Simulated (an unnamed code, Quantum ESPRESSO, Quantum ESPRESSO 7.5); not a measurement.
# Charging 2H-TaS2, 1 layer

How does the Fermi level of 2H-TaS2, 1 layer move as charge is added against a counter-electrode?

Calculated with Quantum ESPRESSO 7.5; plane-wave DFT, LDA, GBRV ultrasoft pseudopotentials (geometry by the unnamed code with PAW datasets; geometry under PBE).

### 1. Set-up

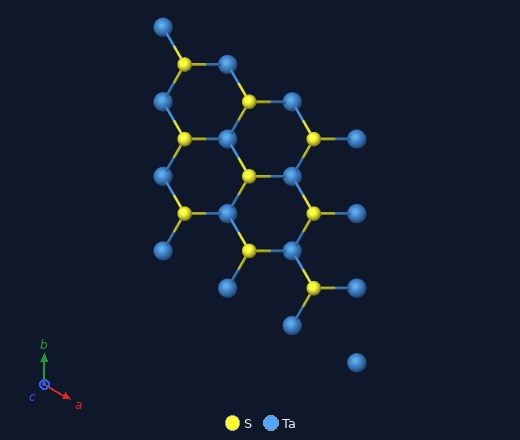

The starting structure, seen from above (sulfur yellow, tantalum blue). 3×3×1 cells are drawn. Bonds to atoms that aren't drawn are left out. Some periodic images of atoms are drawn too.

The cell holds 3 atoms: 2 S and 1 Ta. Its edges and angles: a = 3.340 Å, b = 3.340 Å, c = 19.488 Å, α = 90.0°, β = 90.0°, γ = 120.0°. It derives from TaS2. Vacuum lies along c.

This run has no spin polarisation although its electron count is odd. A spin-polarised state was not tried and may lie lower.

### 2. Relaxation with the unnamed code

A relaxation in the unnamed code fixes the structure of this slab for the runs on it.

The input, input.yaml:

```yaml
crystal:
  lattice:
    - [3.34, 0.0, 0.0]
    - [-1.67, 2.8925248486, 0.0]
    - [0.0, 0.0, 19.4879602444]
  atoms:
    - { symbol: S, position: [0.3333333333, 0.6666666667, 0.4105098686] }
    - { symbol: Ta, position: [0.0, 0.0, 0.5] }
    - { symbol: S, position: [0.3333333333, 0.6666666667, 0.5894901314] }
kpoints:
  mp_grid: { grid: [12, 12, 1] }
hamiltonian:
  xc: pbe
scf:
  occupations: { method: fermi_dirac, width: 0.05 }
  convergence: { dr2_threshold: 1.0e-08 }
efield:
  axis: 3
  dipole_correction: true
  ramp_position: 0.97
  ramp_width: 0.04
relax:
  f_tol: 0.01
  cell: { fix: [c, alpha, beta] }
output:
  write_potential: true
  write_density: true
  volumetric_format: npy
```

Run with:

```
$ dft run input.yaml --threads 4 --pin off --max-ram 8192MiB --backend cpu --events-out ev --progress --plain --runs-dir out
```

Numbers of over 12 decimals in the logs are rounded to 6 here.

The program printed:

```text
Warning: relax.cell: scf.convergence.dr2_threshold = 1e-8 eV is looser than the 3e-10 eV advised for a relaxation that steers and ends on the stress (1e-10 eV for each atom of the cell: 3). What an SCF threshold leaves in a stress goes as its square root, and in the free energy as the threshold itself, and one threshold admits the most on a small cell: [figures from the program's tests cut] Set scf.convergence.dr2_threshold to 3e-10 eV or tighter. The threshold is an SCF's pass mark: one that does not reach it within its budget of iterations ends unconverged, or closes short of it on a stop that the run arms, and scf.convergence.dr2_threshold's page says what that costs each kind of run
Engine: dft, aarch64-unknown-linux-gnu
Pseudopotentials: kind: paw
Pseudopotential: S, paw, valence charge 6, recommended cutoff 420 eV (normal), S.paw
Pseudopotential: Ta, paw, valence charge 13, recommended cutoff 420 eV (normal), Ta.paw
Functional definition: PBE
  parameter kappa = 0.804
  parameter beta = 0.066725
  exchange = pbe_x(kappa = kappa, mu = beta*pi^2/3)
  correlation = pbe_c(beta = beta)
Crystal: 3 atoms, lattice volume = 188.274 Å³
Basis set: ecut = 420 eV, 3737 PW (Γ), exchange–correlation on 48×48×270 points (8 copies of the dense FFT grid, shifted against one another)
Bands: 17, of which v1, the nominal top of the filled ones, is band 13 counted from 1 (12 counted from 0)
Symmetry: 6 space group operations
k-points: 19 of 144 (time reversal used)
Non-local potential: S, projectors of the file, l = 0: 2, l = 1: 2, l = 2: 2
Non-local potential: Ta, projectors of the file, l = 0: 3, l = 1: 2, l = 2: 2, l = 3: 1
PAW form: soft (Blöchl's): semilocal exchange-correlation on the pseudo side does not see the compensation charge
PAW one-centre angular grid: S, 110 points (default); XC on 64 Gauss nodes
PAW one-centre angular grid: Ta, 590 points (default); XC on 64 Gauss nodes
Initial density: superposition of atomic densities (neutral atoms: chi_scale 0, normalization atom), corrected by the library's trained network
Initial wavefunctions: pseudopotential atomic-orbital guess
Functional: x = pbe(κ = 0.804, μ = 0.219515), c = pbe(β = 0.066725)
SCF iter   1: F=—  HF=-11739.063327 eV  |F-HF|=—  |Δ(HF+E_count)|=         —  Δρ=2.53e-3  dr2=3.19e-2  ethr=1.77e-3  p=0.000 e·Å  D=2.81e-4 V/Å  ΔV_dip=-0.01 eV  dr2_dipole=9.52e-7  V_vac-E_F(+/−)=5.64/5.65 eV  ⟨swp⟩=9.0  Hψ=2106  notcnv=0
efield: sawtooth ramp at fractional position 0.9700 (set: `efield.ramp_position`, or a place that a band, a saddle search or an elastic batch's reference lends), width 0.0400; the density the first Hamiltonian is built on has a dipole p = 0.000 e·Å; the dipole correction subtracts the counter field D = 2.81e-4 V/Å, which shifts the + side's vacuum level by -0.01 eV against the − side's; the planar-averaged density in the ramp window peaks in size at 3.3e-5 e/Å³
preconditioner: auto → LDOS  [metal: Δε(μ)=0.075 eV  Ē_g=7.992 eV  σ=0.050 eV  W_gap=0.36  n_scr=12 (ndim 8)  ℏωp=11.2 eV  f_vac=0.640  D(μ)=2.67/eV (n_scr^D=8)  β→1.0]
SCF iter   2: F=—  HF=-11739.069080 eV  |F-HF|=—  |Δ(HF+E_count)|=   5.75e-3  Δρ=9.38e-4  dr2=1.37e-3  ethr=1.27e-4  p=-0.000 e·Å  D=-6.80e-5 V/Å  ΔV_dip=0.00 eV  dr2_dipole=8.58e-8  V_vac-E_F(+/−)=5.88/5.88 eV  ⟨swp⟩=2.3  Hψ=656  notcnv=0
SCF iter   3: F=—  HF=-11739.069297 eV  |F-HF|=—  |Δ(HF+E_count)|=   2.17e-4  Δρ=4.34e-4  dr2=1.16e-3  ethr=5.47e-6  p=0.000 e·Å  D=1.03e-5 V/Å  ΔV_dip=-0.00 eV  dr2_dipole=5.00e-9  V_vac-E_F(+/−)=5.85/5.85 eV  ⟨swp⟩=2.6  Hψ=536  notcnv=0
SCF iter   4: F=—  HF=-11739.069242 eV  |F-HF|=—  |Δ(HF+E_count)|=   5.52e-5  Δρ=1.33e-4  dr2=3.76e-5  ethr=4.63e-6  p=-0.000 e·Å  D=-7.90e-6 V/Å  ΔV_dip=0.00 eV  dr2_dipole=2.14e-10  V_vac-E_F(+/−)=5.87/5.87 eV  ⟨swp⟩=2.2  Hψ=442  notcnv=0
SCF iter   5: F=—  HF=-11739.069128 eV  |F-HF|=—  |Δ(HF+E_count)|=   1.14e-4  Δρ=4.82e-5  dr2=5.20e-6  ethr=1.50e-7  p=-0.000 e·Å  D=-1.10e-6 V/Å  ΔV_dip=0.00 eV  dr2_dipole=1.06e-10  V_vac-E_F(+/−)=5.87/5.87 eV  ⟨swp⟩=2.3  Hψ=523  notcnv=0
SCF iter   6: F=—  HF=-11739.069101 eV  |F-HF|=—  |Δ(HF+E_count)|=   2.70e-5  Δρ=1.06e-5  dr2=1.26e-7  ethr=2.08e-8  p=-0.000 e·Å  D=-2.83e-6 V/Å  ΔV_dip=0.00 eV  dr2_dipole=9.69e-13  V_vac-E_F(+/−)=5.87/5.87 eV  ⟨swp⟩=2.0  Hψ=479  notcnv=0
SCF iter   7: F=—  HF=-11739.069101 eV  |F-HF|=—  |Δ(HF+E_count)|=   4.66e-7  Δρ=3.00e-6  dr2=1.14e-8  ethr=5.04e-10  p=-0.000 e·Å  D=-2.51e-6 V/Å  ΔV_dip=0.00 eV  dr2_dipole=9.33e-13  V_vac-E_F(+/−)=5.87/5.87 eV  ⟨swp⟩=2.8  Hψ=670  notcnv=0
SCF iter   8: F=-11739.069101 eV  HF=-11739.069101 eV  |F-HF|=2.06e-9  |Δ(HF+E_count)|=   5.62e-8  Δρ=4.61e-7  dr2=5.78e-10  ethr=4.00e-11  p=-0.000 e·Å  D=-2.94e-6 V/Å  ΔV_dip=0.00 eV  dr2_dipole=7.43e-13  V_vac-E_F(+/−)=5.87/5.87 eV  ⟨swp⟩=9.0  Hψ=2052  notcnv=0
SCF 1 converged in 8 iterations: F = -11739.069101 eV  dr2 = 5.78e-10
  greatest PAW one-centre occupation: 0.999 electrons in one spin orbital (limit 2), on the Ta atom at site 1 (counted from 0), in its partial waves of l = 0
relax step   1: F+E_penalty+E_count = -11739.06910144 eV  Δ(F+E_penalty+E_count) = +0.000e0 eV  max|allowed force component| = 2.561e0 eV/Å  Δτ_max = 0.0000 Å  P = -3.849 GPa  Ω = 188.274 Å³  fix = [c, alpha, beta]  reactions: c -7.602 GPa  (8 SCF iters, accepted)
Crystal: 3 atoms, lattice volume = 187.695 Å³
Basis set: ecut = 420 eV, 3713 PW (Γ), exchange–correlation on 48×48×270 points (8 copies of the dense FFT grid, shifted against one another)
Initial density: handed on by an earlier stage of this run
Initial wavefunctions: those handed on with the density
iter 1 solved again at ethr=1.03e-3 eV; its pass at ethr=3.10e-3 eV (dr2=2.58e-1 eV) is discarded
SCF iter   1: F=—  HF=-11739.619835 eV  |F-HF|=—  |Δ(HF+E_count)|=         —  Δρ=8.18e-3  dr2=3.05e-1  ethr=1.03e-3  p=-0.000 e·Å  D=-2.93e-6 V/Å  ΔV_dip=0.00 eV  dr2_dipole=3.90e-12  V_vac-E_F(+/−)=6.13/6.13 eV  ⟨swp⟩=1.0  Hψ=2498  notcnv=0
efield: sawtooth ramp at fractional position 0.9700 (set: `efield.ramp_position`, or a place that a band, a saddle search or an elastic batch's reference lends), width 0.0400; the density the first Hamiltonian is built on has a dipole p = -0.000 e·Å; the dipole correction subtracts the counter field D = -2.93e-6 V/Å, which shifts the + side's vacuum level by +0.00 eV against the − side's; the planar-averaged density in the ramp window peaks in size at 2.8e-6 e/Å³
[...]
SCF iter   2: F=—  HF=-11739.566173 eV  |F-HF|=—  |Δ(HF+E_count)|=   8.70e-4  Δρ=4.57e-4  dr2=5.76e-4  ethr=1.99e-5  p=-0.000 e·Å  D=-1.32e-5 V/Å  ΔV_dip=0.00 eV  dr2_dipole=6.13e-10  V_vac-E_F(+/−)=5.95/5.95 eV  ⟨swp⟩=2.0  Hψ=446  notcnv=0
SCF iter   3: F=—  HF=-11739.566140 eV  |F-HF|=—  |Δ(HF+E_count)|=   3.28e-5  Δρ=1.50e-4  dr2=1.08e-4  ethr=2.30e-6  p=-0.000 e·Å  D=-3.53e-6 V/Å  ΔV_dip=0.00 eV  dr2_dipole=3.15e-12  V_vac-E_F(+/−)=5.92/5.92 eV  ⟨swp⟩=2.0  Hψ=466  notcnv=0
SCF iter   4: F=—  HF=-11739.566132 eV  |F-HF|=—  |Δ(HF+E_count)|=   7.80e-6  Δρ=5.00e-5  dr2=1.20e-5  ethr=4.33e-7  p=-0.000 e·Å  D=-3.64e-6 V/Å  ΔV_dip=0.00 eV  dr2_dipole=1.05e-11  V_vac-E_F(+/−)=5.92/5.92 eV  ⟨swp⟩=2.1  Hψ=441  notcnv=0
SCF iter   5: F=—  HF=-11739.566022 eV  |F-HF|=—  |Δ(HF+E_count)|=   1.10e-4  Δρ=9.93e-6  dr2=2.39e-7  ethr=4.81e-8  p=-0.000 e·Å  D=-2.55e-6 V/Å  ΔV_dip=0.00 eV  dr2_dipole=1.87e-12  V_vac-E_F(+/−)=5.93/5.93 eV  ⟨swp⟩=2.5  Hψ=477  notcnv=0
SCF iter   6: F=—  HF=-11739.565988 eV  |F-HF|=—  |Δ(HF+E_count)|=   3.40e-5  Δρ=2.61e-6  dr2=1.14e-8  ethr=9.57e-10  p=-0.000 e·Å  D=-2.96e-6 V/Å  ΔV_dip=0.00 eV  dr2_dipole=5.44e-13  V_vac-E_F(+/−)=5.93/5.93 eV  ⟨swp⟩=2.3  Hψ=547  notcnv=0
SCF iter   7: F=-11739.565988 eV  HF=-11739.565988 eV  |F-HF|=1.26e-8  |Δ(HF+E_count)|=   3.11e-8  Δρ=9.12e-7  dr2=1.23e-9  ethr=4.00e-11  p=-0.000 e·Å  D=-2.67e-6 V/Å  ΔV_dip=0.00 eV  dr2_dipole=3.26e-13  V_vac-E_F(+/−)=5.93/5.93 eV  ⟨swp⟩=9.4  Hψ=2131  notcnv=0
SCF 3 converged in 7 iterations: F = -11739.565988 eV  dr2 = 1.23e-9
relax step   3: F+E_penalty+E_count = -11739.56598849 eV  Δ(F+E_penalty+E_count) = -4.417e-3 eV  max|allowed force component| = 6.684e-2 eV/Å  Δτ_max = 0.0170 Å  P = -0.142 GPa  Ω = 188.683 Å³  energy of the carried Pulay correction = -1.711e-5 eV  fix = [c, alpha, beta]  reactions: c -0.179 GPa  (7 SCF iters, accepted)
[...]
relax step   4: F+E_penalty+E_count = -11739.56632255 eV  Δ(F+E_penalty+E_count) = -3.341e-4 eV  max|allowed force component| = 2.157e-3 eV/Å  Δτ_max = 0.0029 Å  P = -0.002 GPa  Ω = 188.362 Å³  energy of the carried Pulay correction = -3.697e-6 eV  fix = [c, alpha, beta]  reactions: c -0.007 GPa  (5 SCF iters, accepted)
Initial wavefunctions: pseudopotential atomic-orbital guess (no wavefunctions were taken with the density)
iter 1 solved again at ethr=3.77e-7 eV; its pass at ethr=3.10e-3 eV (dr2=9.43e-5 eV) is discarded
SCF iter   1: F=—  HF=-11739.566457 eV  |F-HF|=—  |Δ(HF+E_count)|=         —  Δρ=1.88e-6  dr2=6.55e-9  ethr=3.77e-7  p=-0.000 e·Å  D=-2.79e-6 V/Å  ΔV_dip=0.00 eV  dr2_dipole=2.01e-14  V_vac-E_F(+/−)=5.93/5.93 eV  ⟨swp⟩=4.1  Hψ=3355  notcnv=0
efield: sawtooth ramp at fractional position 0.9700 (set: `efield.ramp_position`, or a place that a band, a saddle search or an elastic batch's reference lends), width 0.0400; the density the first Hamiltonian is built on has a dipole p = -0.000 e·Å; the dipole correction subtracts the counter field D = -2.79e-6 V/Å, which shifts the + side's vacuum level by +0.00 eV against the − side's; the planar-averaged density in the ramp window peaks in size at 2.7e-6 e/Å³
eigensolver tolerance schedule: the retry pair's looser diagonalisation over-reported the residual by 14399.86 of it (diagonalisation noise at an unbounded share of the residual, at the tolerance the schedule requests for it); recorded, not acted on — ethr = c·dr2/N_el stays at c = 1.0e-1
preconditioner: auto → LDOS  [metal: Δε(μ)=0.076 eV  Ē_g=8.631 eV  σ=0.050 eV  W_gap=0.36  n_scr=12 (ndim 8)  ℏωp=11.2 eV  f_vac=0.655  D(μ)=2.35/eV (n_scr^D=8)  β→1.0]
SCF iter   2: F=—  HF=-11739.566325 eV  |F-HF|=—  |Δ(HF+E_count)|=   1.33e-4  Δρ=1.09e-6  dr2=2.70e-9  ethr=2.62e-11  p=-0.000 e·Å  D=-2.59e-6 V/Å  ΔV_dip=0.00 eV  dr2_dipole=1.73e-14  V_vac-E_F(+/−)=5.93/5.93 eV  ⟨swp⟩=14.7  Hψ=2972  notcnv=0
SCF iter   3: F=-11739.566325 eV  HF=-11739.566325 eV  |F-HF|=2.84e-9  |Δ(HF+E_count)|=   3.79e-9  Δρ=4.08e-7  dr2=2.30e-10  ethr=1.08e-11  p=-0.000 e·Å  D=-2.88e-6 V/Å  ΔV_dip=0.00 eV  dr2_dipole=3.37e-13  V_vac-E_F(+/−)=5.93/5.93 eV  ⟨swp⟩=6.9  Hψ=2021  notcnv=0
SCF 5 converged in 3 iterations: F = -11739.566325 eV  dr2 = 2.30e-10
relax step   5: F+E_penalty+E_count = -11739.56632470 eV  Δ(F+E_penalty+E_count) = -2.144e-6 eV  max|allowed force component| = 2.130e-3 eV/Å  Δτ_max = 0.0000 Å  P = -0.001 GPa  Ω = 188.362 Å³  fix = [c, alpha, beta]  reactions: c -0.006 GPa  stress off target by 1.86e-3 GPa on what of the cell is left free  SCF on the basis re-selected at this cell (its energy is not comparable with the rows above)  (3 SCF iters)
basis re-selected at this cell: Δ(F+E_penalty+E_count) = -2.144e-6 eV, ΔP = +0.001 GPa vs the last step (what re-selecting the basis moved, of the pressure what is left beyond the Pulay correction that the steps carried, after the strain that the cell walked since its last selection, with what the two solves' SCF thresholds leave and, on support functions, any second-order correction that the steps lacked; it is no m [...]
SCF converged after 3 iterations
Free energy (F): -11739.566325 eV
Harris-Foulkes:  -11739.566325 eV  (|F-HF|=2.84e-9)
Internal energy: -11739.546913 eV  (E = F + TS)
E sigma→0 (E₀):  -11739.556619 eV
Entropy (-TS):   -0.019412 eV (-6.471 meV/atom)
Fermi energy:    -1.129693 eV
Dipole field:    D = -0.000002 V/Å  (p = -0.000002 e·Å, saw-weighted, corrected)
Work function:   Φ+ = 5.9272 eV   Φ− = 5.9272 eV
Levels:          The Fermi level and band energies are counted from a zero that moves with the ramp; work functions are not
--- Per-component energies (eV) ---
  E_band       = -458.743819
  E_kinetic    = 579.232000
  E_local      = -12686.900201  (includes V_loc(G=0)·N_el)
  E_nonlocal   = 70.958214
  E_hartree    = 6039.952310
  E_xc         = -412.787069
  E_vxc        = -379.021024  (∫ρ·V_xc dr)
  E_paw        = -9597.138042  (= ΣΔE_a)
  E_vpaw       = -122.917295  (= ΣTr[D̂ρ^β])
  E_aug_tail   = 0.000157  (compensation charges beyond the density's cutoff)
  E_efield     = 0.000000  (sawtooth field / dipole correction)
  E_vefield    = 0.000010  (∫n·V_field dr)
  E_ewald      = 4267.135717
  E_smearing   = -0.019412  (= −TS)
  E_closure    = -0.000000  (closes the sum)
  Σ components = -11739.566325   (vs F -11739.566325, Δ=0.00e0)
--- Forces (eV/Å), atoms counted from 1 ---
  atom   1  S      0.00000000     0.00000000     0.00212284
  atom   2  Ta     0.00000000    -0.00000000     0.00000648
  atom   3  S      0.00000000     0.00000000    -0.00212963
  max |Σ_I F_I| component: 3.19e-7 eV/Å
--- Stress (GPa, compression-positive) ---
        0.001860       0.000000      -0.000000
        0.000000       0.001860       0.000000
       -0.000000       0.000000      -0.005664
  P = ⅓ Tr σ = -0.0006 GPa (-0.006 kbar)
--- Band table (eV; the first three rows and the last of 19) ---
  k-point 0: bands = [... 9 lower, -2.6570, -2.4494, -2.4494, -0.1002, 2.0985, 2.0985, 2.1941, 2.1941]
  k-point 1: bands = [... 9 lower, -3.0746, -2.6049, -2.2310, -0.2020, 2.0315, 2.0455, 2.1315, 2.3055]
  k-point 2: bands = [... 9 lower, -3.2512, -2.9720, -2.2104, -0.5649, 1.8632, 2.0098, 2.1212, 2.7989]
  k-point 18: bands = [... 9 lower, -4.5922, -3.8452, -2.8841, -0.4551, 1.2024, 3.1117, 3.5659, 4.6571]
--- Relaxed structure (4 steps of the walk, 4 accepted, 1 SCFs on fresh bases) ---
  F+E_penalty+E_count = -11739.56632470 eV   max|allowed force component| = 2.130e-3 eV/Å   (the final SCF, on the basis selected at the relaxed cell)
  cell:  # Å, volume = 188.3621 Å³
    - [3.340783, 0.0, 0]
    - [-1.670391, 2.893203, 0]
    - [0, 0, 19.4879602444]
  atoms:
    - { symbol: S, position: [0.333333, 0.666667, 0.419786] }
    - { symbol: Ta, position: [0, -2.8783559898885975e-17, 0.500000] }
    - { symbol: S, position: [0.333333, 0.666667, 0.580214] }
```

It took 6 s on 4 threads of Arm Neoverse V2, shared host; peak memory 0.45 GiB; 21 s of CPU time.

Relaxation path:

| step | energy less that of the first step (eV) | largest force component (eV/Å) | pressure (GPa) | volume (Å³) |
| --- | --- | --- | --- | --- |
| 1 | 0.0000 | 2.5612 | -3.85 | 188.27 |
| 2 | -0.4925 | 0.2825 | 0.52 | 187.70 |
| 3 | -0.4969 | 0.0668 | -0.14 | 188.68 |
| 4 | -0.4972 | 0.0022 | 0.00 | 188.36 |
| 5* | -0.4972 | 0.0021 | 0.00 | 188.36 |

Relaxation steps marked * repeat the geometry before them on a plane-wave basis chosen anew for their cell, so energy and pressure can jump there.

Forces are held to the 6 operations that the run works with; a distortion that breaks them can't arise in this run.

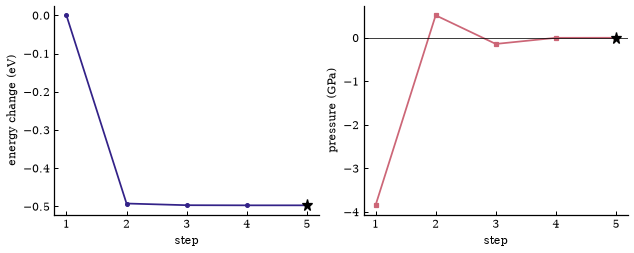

Energy and pressure along the relaxation. Stars mark steps on a basis chosen anew.

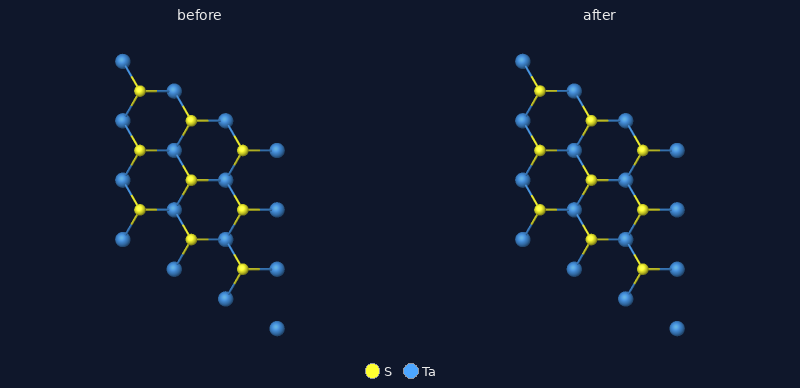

The structure before and after the relaxation, drawn at the same scale. Bonds to atoms that aren't drawn are left out.

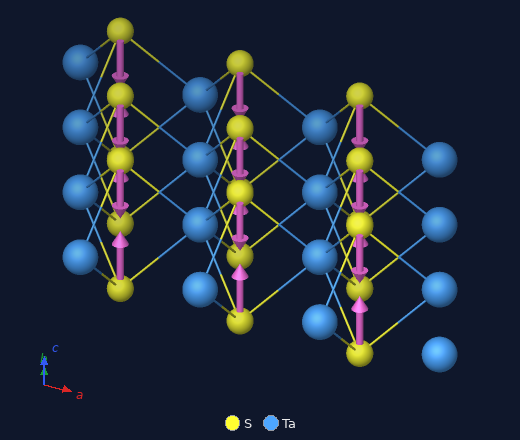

Displacements in the relaxation, exaggerated, measured against the changing cell; the longest in the cell stands for 0.18 Å. Bonds to atoms that aren't drawn are left out. 3×3×1 cells are drawn. Some periodic images of atoms are drawn too.

| cell as run | before | after | change |
| --- | --- | --- | --- |
| a (Å) | 3.340 | 3.341 | +0.0 % |
| b (Å) | 3.340 | 3.341 | +0.0 % |

The atoms that moved most (Å, along periodic axes as changes of fractional coordinates times the final cell, across vacuum about the mean position):

| atom | dx | dy | dz | length |
| --- | --- | --- | --- | --- |
| S1 | 0.000 | 0.000 | 0.181 | 0.181 |
| S3 | 0.000 | 0.000 | -0.181 | 0.181 |

The relaxed structure:

```cif
data_structure
_symmetry_space_group_name_H-M 'P 1'
_symmetry_Int_Tables_number 1
_cell_length_a 3.3408
_cell_length_b 3.3408
_cell_length_c 19.4880
_cell_angle_alpha 90.000
_cell_angle_beta 90.000
_cell_angle_gamma 120.000
_cell_volume 188.36
loop_
_atom_site_label
_atom_site_type_symbol
_atom_site_fract_x
_atom_site_fract_y
_atom_site_fract_z
_atom_site_occupancy
S1 S 0.33333 0.66667 0.41979 1
Ta2 Ta 0.00000 0.00000 0.50000 1
S3 S 0.33333 0.66667 0.58021 1
```

This step gave:

| Property | Result |
| --- | --- |
| free energy | -11739.5663 eV |
| energy at zero smearing | -11739.5566 eV |
| smearing term TS | 0.01941 eV |
| Fermi energy | -1.130 eV |
| symmetry operations | 6 |
| work function of the upper face | 5.927 eV |
| work function of the lower face | 5.927 eV |
| dipole along the normal | -2.16e-6 e·Å |

(Part 1 of 5 ends here.)

[Logs are printed without paths, hosts, clocks, repeated set-up lines and the standing remarks that a program may print on its own settings, such as how far it seeks lower states.]

[Hosts, paths, dates, database ids (printed as entryN), source tags and the programs' standing remarks are cut or masked in the printed files.]

[Maps of the electrostatic potential energy from the unnamed code leave out the sawtooth potential of an applied field or a dipole correction, so their vacuum need not be flat; planar profiles and work functions include it.]
